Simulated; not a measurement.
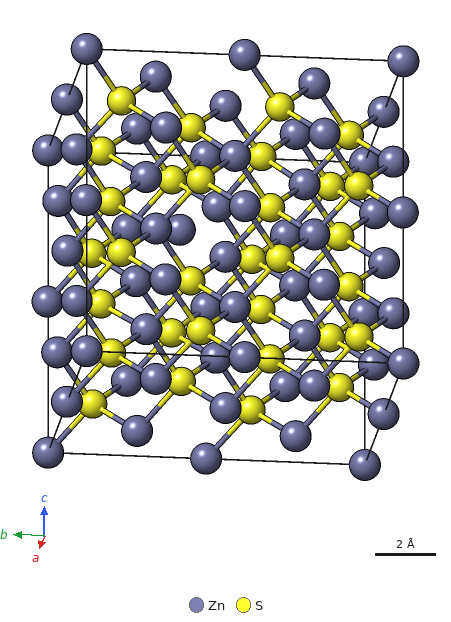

*The input geometry (ball-and-stick view of the cell of the calculation, seen at an oblique angle).*

Single-point calculation, with input and output: Zn33S31 (charge −1) (part 1 of 2)

- system: Zn33S31 (defect cell, 64 atoms in the cell, total charge −1)
- method: DFT, r2SCAN, PAW, plane waves

The input
```yaml
crystal:
  lattice:
    - [10.712536, 0.000000, 0.000000]
    - [0.000000, 10.712536, 0.000000]
    - [0.000000, 0.000000, 10.712536]
  atoms:
    - { symbol: Zn, position: [0.999202, 0.999827, 0.999574] }
    - { symbol: Zn, position: [0.001155, 0.001547, 0.499961] }
    - { symbol: Zn, position: [0.000532, 0.500932, 0.000702] }
    - { symbol: Zn, position: [0.999295, 0.500360, 0.499958] }
    - { symbol: Zn, position: [0.500527, 0.001262, 0.000485] }
    - { symbol: Zn, position: [0.499567, 0.999866, 0.499954] }
    - { symbol: Zn, position: [0.499795, 0.500303, 0.999859] }
    - { symbol: Zn, position: [0.500400, 0.500697, 0.500493], spin: 0.2 }
    - { symbol: Zn, position: [0.628030, 0.629304, 0.627531], spin: 0.2 }
    - { symbol: Zn, position: [0.250113, 0.250798, 0.000266] }
    - { symbol: Zn, position: [0.249933, 0.250786, 0.500651] }
    - { symbol: Zn, position: [0.248026, 0.751493, 0.001570] }
    - { symbol: Zn, position: [0.250172, 0.750287, 0.499777] }
    - { symbol: Zn, position: [0.750763, 0.248496, 0.001201] }
    - { symbol: Zn, position: [0.749818, 0.250545, 0.499759] }
    - { symbol: Zn, position: [0.749011, 0.749588, 0.997651] }
    - { symbol: Zn, position: [0.752399, 0.752816, 0.493947], spin: 0.2 }
    - { symbol: Zn, position: [0.250616, 0.000757, 0.250208] }
    - { symbol: Zn, position: [0.247934, 0.001604, 0.750697] }
    - { symbol: Zn, position: [0.249742, 0.501144, 0.250204] }
    - { symbol: Zn, position: [0.250165, 0.500705, 0.750367] }
    - { symbol: Zn, position: [0.750601, 0.001606, 0.247940] }
    - { symbol: Zn, position: [0.749376, 0.998361, 0.748630] }
    - { symbol: Zn, position: [0.749914, 0.500138, 0.250340] }
    - { symbol: Zn, position: [0.751245, 0.494874, 0.751558], spin: 0.2 }
    - { symbol: Zn, position: [0.000001, 0.250704, 0.250267] }
    - { symbol: Zn, position: [0.001224, 0.248674, 0.750533] }
    - { symbol: Zn, position: [0.001219, 0.751030, 0.248005] }
    - { symbol: Zn, position: [0.997468, 0.749606, 0.748981] }
    - { symbol: Zn, position: [0.500477, 0.250392, 0.250025] }
    - { symbol: Zn, position: [0.499683, 0.250923, 0.750202] }
    - { symbol: Zn, position: [0.499914, 0.750473, 0.250514] }
    - { symbol: Zn, position: [0.494042, 0.752156, 0.752060], spin: 0.2 }
    - { symbol: S, position: [0.124535, 0.124873, 0.124515] }
    - { symbol: S, position: [0.125213, 0.125679, 0.624512] }
    - { symbol: S, position: [0.125015, 0.624853, 0.124980] }
    - { symbol: S, position: [0.124511, 0.625074, 0.624651] }
    - { symbol: S, position: [0.624332, 0.125581, 0.124984] }
    - { symbol: S, position: [0.624265, 0.125160, 0.624672] }
    - { symbol: S, position: [0.624627, 0.625114, 0.124756] }
    - { symbol: S, position: [0.374314, 0.375033, 0.125489] }
    - { symbol: S, position: [0.373041, 0.373836, 0.625505] }
    - { symbol: S, position: [0.374457, 0.875867, 0.124682] }
    - { symbol: S, position: [0.370530, 0.878950, 0.624268] }
    - { symbol: S, position: [0.875244, 0.374590, 0.124612] }
    - { symbol: S, position: [0.878297, 0.371194, 0.624262] }
    - { symbol: S, position: [0.874316, 0.874711, 0.123639] }
    - { symbol: S, position: [0.876883, 0.877300, 0.623171] }
    - { symbol: S, position: [0.374421, 0.125971, 0.374699] }
    - { symbol: S, position: [0.373970, 0.125094, 0.875289] }
    - { symbol: S, position: [0.373172, 0.625752, 0.373198] }
    - { symbol: S, position: [0.370580, 0.624826, 0.879071] }
    - { symbol: S, position: [0.875188, 0.125018, 0.374090] }
    - { symbol: S, position: [0.874515, 0.124186, 0.874339] }
    - { symbol: S, position: [0.878663, 0.624597, 0.370637] }
    - { symbol: S, position: [0.876160, 0.623792, 0.876305] }
    - { symbol: S, position: [0.125067, 0.375007, 0.374567] }
    - { symbol: S, position: [0.124526, 0.374716, 0.875369] }
    - { symbol: S, position: [0.124788, 0.875734, 0.373912] }
    - { symbol: S, position: [0.123526, 0.874832, 0.874479] }
    - { symbol: S, position: [0.625147, 0.373531, 0.373104] }
    - { symbol: S, position: [0.623930, 0.371075, 0.878957] }
    - { symbol: S, position: [0.624156, 0.879242, 0.370782] }
    - { symbol: S, position: [0.623523, 0.877067, 0.876325] }
  symmetry: { detect: false }
kpoints:
  mp_grid: { grid: [1, 1, 1], shift: [0.25, 0.25, 0.25] }
hamiltonian:
  xc: r2scan
total_charge: -1
magnetization:
  spin_polarized: true
scf:
  occupations: { method: fermi_dirac, width: 0.01 }
output:
  forces: true
  eigenvalues: true
  populations: true
  charged_corrections: { epsilon: 8.3 }
  eigenstates: { kpoints: [[0.25, 0.25, 0.25]], e_range: [-6.0, 6.0], localisation: true }
  write_density: true
  write_potential: true
  elf: true
  volumetric_format: npy
```

Hardware: 1 × NVIDIA H100 80GB HBM3, 4 threads of AMD EPYC, 45 GiB of memory available, shared host.

Command:
```bash
dft run in.yaml --threads 4 --pin off --max-ram 42750MiB --runs-dir r --events-out ev --progress --plain --backend cuda --devices 0, --max-vram 37GiB
```

Log
```
Pseudopotentials: kind: paw
Functional definition: r2SCAN
  parameter k0 = 0.174
  parameter k1 = 0.065
  parameter a1 = 4.9479
  exchange = r2scan_x(k0 = k0, k1 = k1, a1 = a1)
  correlation = r2scan_c
Crystal: 64 atoms, lattice volume = 1229.354 Å³
Basis set: ecut = 500 eV, 31343 PW (Γ), exchange–correlation on 320×320×320 points (64 copies of the dense FFT grid, shifted against one another)
Bands: 356, of which v1, the nominal top of the filled ones, is band 292 counted from 1 (291 counted from 0)
Symmetry: 1 space group operations
k-points: 1
Non-local potential: Zn, projectors of the file, l = 0: 2, l = 1: 2, l = 2: 3, l = 3: 1
Non-local potential: S, projectors of the file, l = 0: 2, l = 1: 2, l = 2: 2
PAW form: soft (Blöchl's): semilocal exchange-correlation on the pseudo side does not see the compensation charge
PAW frozen core: Zn, regenerated for the run's functional (the file was generated under x = pbe(κ = 0.804, μ = 0.2195149727645171), c = pbe(β = 0.06672455060314922))
PAW frozen core: S, regenerated for the run's functional (the file was generated under x = pbe(κ = 0.804, μ = 0.2195149727645171), c = pbe(β = 0.06672455060314922))
PAW one-centre angular grid: Zn, 590 points (default); XC on 261 of its mesh's 2673 points in the sphere
PAW one-centre angular grid: S, 302 points (default); XC on 160 Gauss nodes
Initial density: superposition of atomic densities (chi_scale 0.1, normalization cell, long waves kept (reshape's long-wave potential 0.36 eV rms))
Starting moments: Σ|m| = 1 μB on 5 of 64 sites
Initial wavefunctions: pseudopotential atomic-orbital guess
Functional: x = r2scan, c = r2scan; τ floored in thin density (d = 2e-4 eV/Å³)
SCF iter   1: F=—  HF=-137878.274803 eV  |F-HF|=—  |Δ(HF+E_count)|=         —  Δρ=2.32e-2 (↑2.08e-2 ↓2.32e-2)  dr2=2.42e1  dr2_τ=9.45e-2  dr2_m=3.45e-1  M=0.987 μB ∫|m|=0.992 μB  β_m=0.30  ethr=3.10e-3  ⟨swp⟩=5.0  Hψ=2448  notcnv=0  defer=58
preconditioner: auto → Kerker (q_TF=auto, 2.409 Å⁻¹)  [metal: Δε(μ)=0.005 eV  Ē_g=11.712 eV  σ=0.010 eV  W_gap=0.13  n_scr=256 (ndim 8)  ℏωp=25.6 eV  f_vac=0.000  D(μ)=49.85/eV (n_scr^D=436)]
spin=Collinear: Kerker preconditioning applied to the charge; magnetization (m = ρ↑ − ρ↓) channel mixes plain (no charge-response kernel on spin).
SCF iter   2: F=—  HF=-137877.590330 eV  |F-HF|=—  |Δ(HF+E_count)|=   6.84e-1  Δρ=1.52e-2 (↑1.42e-2 ↓1.52e-2)  dr2=1.52e1  dr2_τ=1.12e-2  dr2_m=1.80e-1  M=1.226 μB ∫|m|=1.238 μB  β_m=0.30  ethr=3.10e-3  ⟨swp⟩=2.0  Hψ=830  notcnv=0  defer=116  κ⁻¹=1.0e0(r=1)
SCF iter   3: F=—  HF=-137876.913102 eV  |F-HF|=—  |Δ(HF+E_count)|=   6.77e-1  Δρ=7.53e-3 (↑7.53e-3 ↓4.73e-3)  dr2=5.09e0  dr2_τ=5.97e-3  dr2_m=1.79e-1  M=2.975 μB ∫|m|=2.985 μB  β_m=0.30  ethr=2.60e-3  ⟨swp⟩=2.0  Hψ=612  notcnv=0  defer=116  κ⁻¹=4.3e-2(r=2)
SCF iter   4: F=—  HF=-137876.717115 eV  |F-HF|=—  |Δ(HF+E_count)|=   1.96e-1  Δρ=5.10e-3 (↑5.10e-3 ↓3.41e-3)  dr2=2.52e0  dr2_τ=1.82e-3  dr2_m=1.11e-1  M=3.000 μB ∫|m|=3.036 μB  β_m=0.30  ethr=8.72e-4  ⟨swp⟩=2.0  Hψ=831  notcnv=0  defer=116  κ⁻¹=2.6e-2(r=3)
SCF iter   5: F=—  HF=-137876.602263 eV  |F-HF|=—  |Δ(HF+E_count)|=   1.15e-1  Δρ=5.18e-3 (↑5.18e-3 ↓4.40e-3)  dr2=1.17e0  dr2_τ=1.55e-3  dr2_m=6.58e-2  M=3.000 μB ∫|m|=3.059 μB  β_m=1.00  ethr=4.32e-4  ⟨swp⟩=3.0  Hψ=777  notcnv=0  defer=116  κ⁻¹=3.8e-3(r=4)
SCF iter   6: F=—  HF=-137876.647531 eV  |F-HF|=—  |Δ(HF+E_count)|=   4.53e-2  Δρ=2.41e-3 (↑2.19e-3 ↓2.41e-3)  dr2=2.84e-1  dr2_τ=1.49e-3  dr2_m=4.20e-3  M=3.000 μB ∫|m|=3.159 μB  β_m=0.30  ethr=2.00e-4  ⟨swp⟩=2.5  Hψ=1060  notcnv=0  defer=116  κ⁻¹=7.2e-4(r=5)
SCF iter   7: F=—  HF=-137876.668143 eV  |F-HF|=—  |Δ(HF+E_count)|=   2.06e-2  Δρ=1.21e-3 (↑1.21e-3 ↓1.10e-3)  dr2=1.35e-1  dr2_τ=2.26e-4  dr2_m=2.54e-3  M=3.000 μB ∫|m|=3.167 μB  β_m=1.20  ethr=4.88e-5  ⟨swp⟩=3.0  Hψ=1135  notcnv=0  defer=116
Mixer restart at iter 7: flushing history
spin-set hold released at iteration 7 (site moments contracting): the magnetisation degrees of freedom join the quasi-Newton model from the next iteration; the mixer history was flushed
SCF iter   8: F=—  HF=-137876.674143 eV  |F-HF|=—  |Δ(HF+E_count)|=   6.00e-3  Δρ=9.93e-4 (↑9.80e-4 ↓9.93e-4)  dr2=1.10e-1  dr2_τ=1.37e-4  dr2_m=2.01e-5  M=3.000 μB ∫|m|=3.198 μB  β_m=1.20  ethr=2.32e-5  ⟨swp⟩=3.0  Hψ=991  notcnv=0  defer=116  κ⁻¹=1.0e0(r=1)
preconditioner: auto → Resta (q_TF=auto, 2.409 Å⁻¹)  ε∞=6.1  [insulator: Δε(μ)=0.813 eV  Ē_g=11.346 eV  σ=0.010 eV  W_gap=1.00  n_scr=256 (ndim 8)  ℏωp=25.6 eV  f_vac=0.025  D(μ)=0.00/eV (n_scr^D=0)  ε∞_Penn≈6.1]
spin=Collinear: Resta preconditioning applied to the charge; magnetization (m = ρ↑ − ρ↓) channel mixes plain (no charge-response kernel on spin).
SCF iter   9: F=—  HF=-137876.676914 eV  |F-HF|=—  |Δ(HF+E_count)|=   2.77e-3  Δρ=6.27e-4 (↑6.27e-4 ↓6.26e-4)  dr2=5.23e-2  dr2_τ=5.53e-5  dr2_m=1.89e-5  M=3.000 μB ∫|m|=3.206 μB  β_m=1.20  ethr=1.88e-5  ⟨swp⟩=2.0  Hψ=615  notcnv=0  defer=116  κ⁻¹=3.9e-1(r=2)
SCF iter  10: F=—  HF=-137876.671224 eV  |F-HF|=—  |Δ(HF+E_count)|=   5.69e-3  Δρ=3.17e-4 (↑3.17e-4 ↓2.95e-4)  dr2=3.63e-3  dr2_τ=1.08e-5  dr2_m=1.29e-5  M=3.000 μB ∫|m|=3.216 μB  β_m=1.20  ethr=8.98e-6  ⟨swp⟩=3.0  Hψ=1004  notcnv=0  defer=116  κ⁻¹=7.1e-3(r=3)
SCF iter  11: F=—  HF=-137876.671802 eV  |F-HF|=—  |Δ(HF+E_count)|=   5.78e-4  Δρ=2.36e-4 (↑2.12e-4 ↓2.36e-4)  dr2=1.99e-3  dr2_τ=4.92e-6  dr2_m=9.47e-6  M=3.000 μB ∫|m|=3.214 μB  β_m=1.20  ethr=6.22e-7  ⟨swp⟩=2.0  Hψ=834  notcnv=0  defer=116  κ⁻¹=4.2e-3(r=4)
SCF iter  12: F=—  HF=-137876.673133 eV  |F-HF|=—  |Δ(HF+E_count)|=   1.33e-3  Δρ=1.08e-4 (↑1.08e-4 ↓8.55e-5)  dr2=3.43e-4  dr2_τ=8.72e-7  dr2_m=7.42e-6  M=3.000 μB ∫|m|=3.212 μB  β_m=1.20  ethr=3.42e-7  ⟨swp⟩=2.0  Hψ=1164  notcnv=0  defer=116  κ⁻¹=1.7e-3(r=5)
SCF iter  13: F=—  HF=-137876.672457 eV  |F-HF|=—  |Δ(HF+E_count)|=   6.76e-4  Δρ=5.56e-5 (↑5.19e-5 ↓5.56e-5)  dr2=1.19e-4  dr2_τ=3.42e-7  dr2_m=8.33e-7  M=3.000 μB ∫|m|=3.212 μB  β_m=1.20  ethr=5.88e-8  ⟨swp⟩=2.0  Hψ=796  notcnv=0  defer=116  κ⁻¹=4.0e-4(r=6)
SCF iter  14: F=—  HF=-137876.672452 eV  |F-HF|=—  |Δ(HF+E_count)|=   5.33e-6  Δρ=1.99e-5 (↑1.99e-5 ↓1.94e-5)  dr2=1.89e-5  dr2_τ=7.39e-8  dr2_m=1.59e-7  M=3.000 μB ∫|m|=3.212 μB  β_m=1.20  ethr=2.05e-8  ⟨swp⟩=2.0  Hψ=1141  notcnv=0  defer=116  κ⁻¹=8.0e-5(r=7)
SCF iter  15: F=—  HF=-137876.673081 eV  |F-HF|=—  |Δ(HF+E_count)|=   6.29e-4  Δρ=1.44e-5 (↑1.38e-5 ↓1.44e-5)  dr2=7.44e-6  dr2_τ=2.45e-8  dr2_m=5.36e-8  M=3.000 μB ∫|m|=3.211 μB  β_m=1.20  ethr=3.24e-9  ⟨swp⟩=2.0  Hψ=1139  notcnv=0  defer=116  κ⁻¹=3.4e-5(r=8)
SCF iter  16: F=—  HF=-137876.673081 eV  |F-HF|=—  |Δ(HF+E_count)|=   3.77e-7  Δρ=7.99e-6 (↑7.99e-6 ↓7.99e-6)  dr2=2.13e-6  dr2_τ=4.85e-9  dr2_m=2.77e-8  M=3.000 μB ∫|m|=3.211 μB  β_m=1.20  ethr=1.28e-9  ⟨swp⟩=2.0  Hψ=1008  notcnv=0  defer=116  κ⁻¹=1.0e-5(r=8)
SCF iter  17: F=—  HF=-137876.673080 eV  |F-HF|=—  |Δ(HF+E_count)|=   6.55e-7  Δρ=4.88e-6 (↑4.43e-6 ↓4.88e-6)  dr2=8.90e-7  dr2_τ=1.40e-9  dr2_m=5.14e-9  M=3.000 μB ∫|m|=3.211 μB  β_m=1.20  ethr=3.66e-10  ⟨swp⟩=2.0  Hψ=1065  notcnv=0  defer=116  κ⁻¹=2.1e-6(r=8)
SCF iter  18: F=—  HF=-137876.673080 eV  |F-HF|=—  |Δ(HF+E_count)|=   2.19e-7  Δρ=1.89e-6 (↑1.89e-6 ↓1.56e-6)  dr2=1.47e-7  dr2_τ=4.85e-10  dr2_m=3.18e-9  M=3.000 μB ∫|m|=3.211 μB  β_m=1.20  ethr=1.53e-10  ⟨swp⟩=2.0  Hψ=1106  notcnv=0  defer=116  κ⁻¹=3.7e-5(r=8)
SCF iter  19: F=-137876.673080 eV  HF=-137876.673080 eV  |F-HF|=5.59e-9  |Δ(HF+E_count)|=   2.98e-8  Δρ=7.10e-7 (↑6.76e-7 ↓7.10e-7)  dr2=2.17e-8  dr2_τ=8.29e-11  dr2_m=3.82e-10  M=3.000 μB ∫|m|=3.211 μB  ethr=1.72e-11  ⟨swp⟩=21.5  Hψ=6185  notcnv=0
SCF 1 converged in 19 iterations: F = -137876.673080 eV  dr2 = 2.17e-8
  greatest PAW one-centre occupation: 0.983 electrons in one spin orbital (limit 2), on the Zn atom at site 31 (counted from 0), in its partial waves of l = 2
```

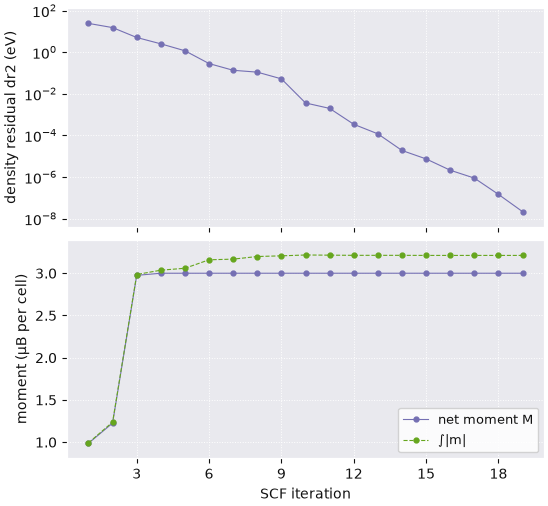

*Convergence of the self-consistent field: density residual dr2 and magnetic moment against the SCF iteration.*

The residual falls at every step. The net moment goes from 1.0 to 3.0 μB per cell.

```
this state was not tested for a lower state beside it, because the mixer in use, unlike msr1, does not test its closes by its own steps (another_mixer; see scf.mixing.algorithm and scf.lower_state_search)
NSCF: frozen V_eff on 1 k-points
SCF converged after 19 iterations
Magnetization: 3.0000 μB (293.0000 up, 290.0000 down)
Absolute magnetization: 3.2419 μB (∫|ρ↑−ρ↓|, with the PAW one-centre terms)
Spin contamination: 0.0093 ħ² per cell (⟨S²⟩ above its minimum at these occupations)
Per-site moments (μB) at R_I (Å): [(6.855310648720056e-5, 0.9543503978193523), (0.007317023233872457, 0.9483868564314992), (0.0074085392420495605, 0.9481401254319066), (-0.00015926965363272512, 0.9550476750394595), (0.007327679371419741, 0.9474245121510427), (-0.0001626932660626758, 0.9551945105711135), (-0.00015903618400927091, 0.9552095440164354), (0.11445105082937983, 0.9675522995889071), (0.22
Free energy (F): -137876.673080 eV
Harris-Foulkes:  -137876.673080 eV  (|F-HF|=5.59e-9)
Internal energy: -137876.673080 eV  (E = F + TS)
E sigma→0 (E₀):  -137876.673080 eV
Fermi energy:    8.229540 eV
--- Per-component energies (eV) ---
  E_band       = 88.732034
  E_kinetic    = 7658.790707
  E_local      = -66782.447276  (includes V_loc(G=0)·N_el)
  E_nonlocal   = 21264.003519
  E_hartree    = 28062.506603
  E_xc         = -6960.359147
  E_vxc        = -4735.823328  (∫ρ·V_xc dr)
  E_paw        = -79934.509231  (= ΣΔE_a)
  E_vpaw       = -13676.681373  (= ΣTr[D̂ρ^β])
  E_aug_tail   = -0.001594  (compensation charges beyond the density's cutoff)
  E_vtau       = 235.879078  (kinetic-family band-sum trace: ∫τ·v_τ [+ j·A + Jᵃ·Aᵃ] dr)
  E_ewald      = -41175.227475
  E_core_change = -9.429187  (= ΣΔE_core)
  E_smearing   = -0.000000  (= −TS)
  E_closure    = -0.000000  (closes the sum)
  E_deformation_potential = -12.161667  (in the stress; not in F)
  Σ components = -137876.673080   (vs F -137876.673080, Δ=0.00e0)
```

The r2SCAN single point behind this (64 atoms in its input) needed 13 s on one NVIDIA H100 GPU, with 4 threads of AMD EPYC 7R13. The machine was shared, so the time is rough. The program was a development build.
